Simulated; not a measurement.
# Simulated STM of Cu(110)-(2x1)-S, longbridge site, part 3 of 3

Wanted: filled- and empty-state images of Cu(110)-(2x1)-S, longbridge site.

Plane-wave DFT, PBE, built-in PAW (the session's first sound run).

So far, work function, upper face (eV): step 2 (relaxing the slab) 5.11; step 3 (images and spectra) 5.13.

## (5) A changed input: basis.ecutwfc = "800 eV"

Level of this step: plane-wave DFT, PBE, built-in PAW; Tersoff-Hamann images.

Another changed input: it repeats the earlier run that gave the images with basis.ecutwfc to 800 eV; its output block differs too.

input.yaml

```yaml
crystal:
  lattice:
    - [3.61, 0.0, 0.0]
    - [0.0, 5.1053109602, 0.0]
    - [0.0, 0.0, 23.7126537985]
  atoms:
    - { symbol: Cu, position: [0.0, 0.0, 0.3584584025] }
    - { symbol: Cu, position: [0.0, 0.5, 0.3584584025] }
    - { symbol: Cu, position: [0.5, 0.25, 0.4122831558] }
    - { symbol: Cu, position: [0.5, 0.75, 0.4122831558] }
    - { symbol: Cu, position: [0.0, 0.0, 0.4649278129] }
    - { symbol: Cu, position: [0.0, 0.5, 0.4669798812] }
    - { symbol: Cu, position: [0.5, 0.2510512076, 0.5211201426] }
    - { symbol: Cu, position: [0.5, 0.7489487924, 0.5211201426] }
    - { symbol: Cu, position: [0.0, 0.0, 0.5721224942] }
    - { symbol: Cu, position: [0.0, 0.5, 0.573185462] }
    - { symbol: S, position: [0.5, 0.0, 0.6200621437] }
kpoints:
  mp_grid: { grid: [16, 12, 1] }
hamiltonian:
  xc: pbe
scf:
  occupations: { method: fermi_dirac, width: 0.05 }
  convergence: { dr2_threshold: 1.0e-09 }
  n_extra_bands: 23
efield:
  axis: 3
  dipole_correction: true
  ramp_position: 0.97
  ramp_width: 0.06
output:
  band_densities: [{ e_range: [-1.0, 0] }, { e_range: [0, 1.0] }]
  write_potential: true
  write_density: true
  volumetric_format: npy
basis:
  ecutwfc: "800 eV"
```

On the command line:

```sh
dft run input.yaml --threads 4 --pin off --max-ram 6144MiB --backend cpu --events-out ev --progress --plain --runs-dir out
```

Numbers of over 12 decimals in the logs are rounded to 6 here.

Log:

```text
[...]
Crystal: 11 atoms, lattice volume = 437.028 Å³
Basis set: ecut = 800 eV, 22523 PW (Γ)
Bands: 121, of which v1, the nominal top of the filled ones, is band 98 counted from 1 (97 counted from 0)
Symmetry: 4 space group operations
[...]
k-points: 63 of 192
[...]
SCF iter   1: F=—  HF=-67151.104288 eV  |F-HF|=—  |Δ(HF+E_count)|=         —  Δρ=3.28e-3  dr2=6.64e-2  ethr=1.77e-3  p=-0.089 e·Å  D=-3.67e-2 V/Å  ΔV_dip=0.87 eV  dr2_dipole=3.21e-3  V_vac-E_F(+/−)=5.04/4.17 eV  ⟨swp⟩=8.0  Hψ=33321  notcnv=0  defer=577
[...]
SCF iter  13: F=-67151.118929 eV  HF=-67151.118929 eV  |F-HF|=1.31e-10  |Δ(HF+E_count)|=   2.11e-9  Δρ=5.62e-7  dr2=9.07e-10  ethr=1.00e-12  p=-0.090 e·Å  D=-3.74e-2 V/Å  ΔV_dip=0.89 eV  dr2_dipole=1.92e-11  V_vac-E_F(+/−)=5.13/4.24 eV  ⟨swp⟩=16.1  Hψ=35104  notcnv=0
SCF 1 converged in 13 iterations: F = -67151.118929 eV  dr2 = 9.07e-10
[...]
WARN: The input density's exchange-correlation potential varies sharply where the density is thin. Do not read a vacuum level from v_tot or v_xc, or from such a field of the output density. On a cell that repeats whose density bears no net charge and no dipole along the vacuum's axis use v_es (v_loc + v_h of the components); under efield.dipole_correction with no amplitude use v_es + v_field, which holds any external [...]
SCF converged after 13 iterations
the last check of whether an eigenvalue changes by more than its tolerance under the output density was not made (no_room)
Free energy (F): -67151.118929 eV
[...]
Internal energy: -67151.087112 eV  (E = F + TS)
E sigma→0 (E₀):  -67151.103020 eV
Entropy (-TS):   -0.031817 eV (-2.892 meV/atom)
Fermi energy:    1.625403 eV
Dipole field:    D = -0.037427 V/Å  (p = -0.090392 e·Å, saw-weighted, corrected)
Work function:   Φ+ = 5.1298 eV   Φ− = 4.2423 eV
[...]
--- Band table (eV; the first three rows and the last of 63) ---
  k-point 0: bands = [... 94 lower, 0.4886, 1.3708, 1.3809, 1.6440, 1.9228, 2.3390, 2.8991, 3.3383, ... 19 higher]
  k-point 1: bands = [... 94 lower, 0.5051, 1.0338, 1.3997, 1.5159, 2.1443, 2.3985, 2.9447, 3.6630, ... 19 higher]
  k-point 2: bands = [... 94 lower, 0.5246, 0.6076, 1.2138, 1.4701, 1.9793, 2.8420, 3.4934, 3.8324, ... 19 higher]
  k-point 62: bands = [... 94 lower, 0.4059, 0.7130, 0.9010, 1.0741, 1.3819, 1.8809, 2.4060, 3.0296, ... 19 higher]
--- Band densities, each state counted as filled ---
  window                                       electrons  max residual (eV)  cut levels
  e_range: [-1, 0]                              4.302083             3.2e-6           0
  e_range: [0, 1]                               3.552083             4.4e-4           0
```

Run time: 11 min. Hardware: 4 threads of Arm Neoverse N1, shared host; peak memory 5.3 GiB.

Numbers from this step:

| Property | Result |
| --- | --- |
| energy at zero smearing | -67151.1030 eV |
| work function, lower face | 4.242 eV |
| dipole along the normal | -0.09039 e·Å |
| decay constant at -1 V | 1.323 Å⁻¹ |
| decay constant at +1 V | 1.167 Å⁻¹ |
| step between the vacuum levels | 0.8875 eV |

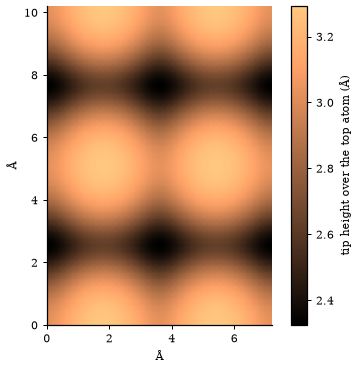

Tip height over the top atom over a1 and a2. Constant current at the density 3.611e-05 e/Å^3, sample bias -1 V. The cell is repeated, with its origin at the lower left corner.

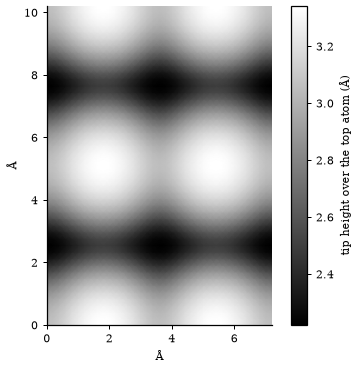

Tip height over the top atom over a1 and a2. Constant current at the density 6.647e-05 e/Å^3, sample bias +1 V. The cell is repeated, with its origin at the lower left corner.

| quantity | this run | earlier run | difference |
| --- | --- | --- | --- |
| work function, upper face (eV) | 5.130 | 5.130 | -8.5e-6 |
| work function, lower face (eV) | 4.242 | 4.243 | -4.9e-4 |
| dipole along the normal (e·Å) | -0.09039 | -0.09034 | -4.9e-5 |
| decay constant at -1 V (Å⁻¹) | 1.323 | 1.324 | -5.1e-4 |
| corrugation at -1 V, setpoint from 3 Å (Å) | 0.9738 | 0.9731 | 7.3e-4 |
| decay constant at +1 V (Å⁻¹) | 1.167 | 1.168 | -5.5e-4 |
| corrugation at +1 V, setpoint from 3 Å (Å) | 1.127 | 1.125 | 0.0014 |

Nothing in the table moves by 0.01 in its unit (for the dipole 0.5 % and 5e-5 e·Å). The run took 13 SCF cycles against 14.

## (6) What came out

```json
{
  "work function": "5.13 eV",
  "filled states, sample bias -0.3 V, setpoint the mean density at 3 Å": "corrugation 0.82 Å, highest over S",
  "filled states, sample bias -0.3 V, setpoint the mean density at 5 Å": "corrugation 0.29 Å, highest over S",
  "filled states, sample bias -1 V, setpoint the mean density at 3 Å": "corrugation 0.97 Å, highest over S",
  "filled states, sample bias -1 V, setpoint the mean density at 5 Å": "corrugation 0.43 Å, highest over S",
  "filled states, sample bias -2 V, setpoint the mean density at 3 Å": "corrugation 0.82 Å, highest over S",
  "filled states, sample bias -2 V, setpoint the mean density at 5 Å": "corrugation 0.41 Å, highest over S",
  "empty states, sample bias +0.3 V, setpoint the mean density at 3 Å": "corrugation 1.0 Å, highest over S",
  "empty states, sample bias +0.3 V, setpoint the mean density at 5 Å": "corrugation 0.35 Å, highest over S",
  "empty states, sample bias +1 V, setpoint the mean density at 3 Å": "corrugation 1.1 Å, highest over S",
  "empty states, sample bias +1 V, setpoint the mean density at 5 Å": "corrugation 0.42 Å, highest over S",
  "empty states, sample bias +2 V, setpoint the mean density at 3 Å": "corrugation 0.73 Å, highest over S",
  "empty states, sample bias +2 V, setpoint the mean density at 5 Å": "corrugation 0.31 Å, highest over S"
}
```

In words: The bright spots lie over S in the filled states and over S in the empty states, with corrugations from 0.29 to 1.1 Å. Between 3 and 5 Å the density falls as exp(−2κz) with κ from 1.08 to 1.37 Å⁻¹, so the current drops by a factor of 8.7 to 15 per ångström. The Tersoff-Hamann model takes an s-wave tip and leaves out forces between tip and sample. The in-plane cell was held at the value typed in, not relaxed.

[Logs are printed without paths, hosts, clocks, repeated set-up lines and the standing remarks that a program may print on its own settings, such as how far it seeks lower states.]

[Hosts, paths, dates, database ids (printed as entryN), source tags and the programs' standing remarks are cut or masked in the printed files.]
